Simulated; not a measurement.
```yaml
crystal:
  periodic: [false, false, false]
  atoms:
    - {symbol: O, position_ang: [-0.911755, 0.450160, -0.308684]}
    - {symbol: Si, position_ang: [-0.434209, -0.789716, 0.647025]}
    - {symbol: Cl, position_ang: [1.662272, -0.701008, 0.421355]}
    - {symbol: H, position_ang: [-0.130861, 1.086204, -0.874083]}
basis:
  gaussian: {orbitals: def2-TZVPP}
hamiltonian: {xc: r2scan, dispersion: d4}
```

Geometry: moved along internal coordinates away from the minimum.

Describe the molecule in this file.

It has 4 atoms: 1 chlorine, 1 hydrogen, 1 oxygen and 1 silicon (ClHOSi). As SMILES it reads `O[Si]Cl`. Among its groups: Si–O bond. All atoms lie on one plane. Coordination: 1 O bent; 1 Si bent.

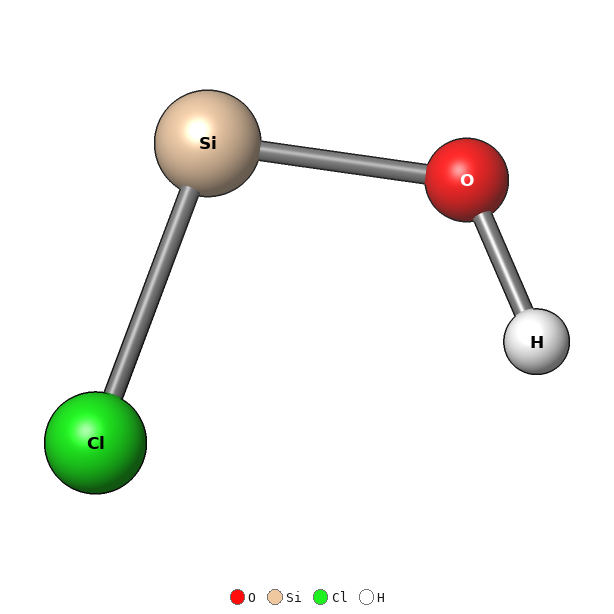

Simulated data, not a measurement (program: the program).

The run behind this (4 atoms in its input) took 3.7 s (wall time) on 2 threads (processor not recorded). The program was a development build.
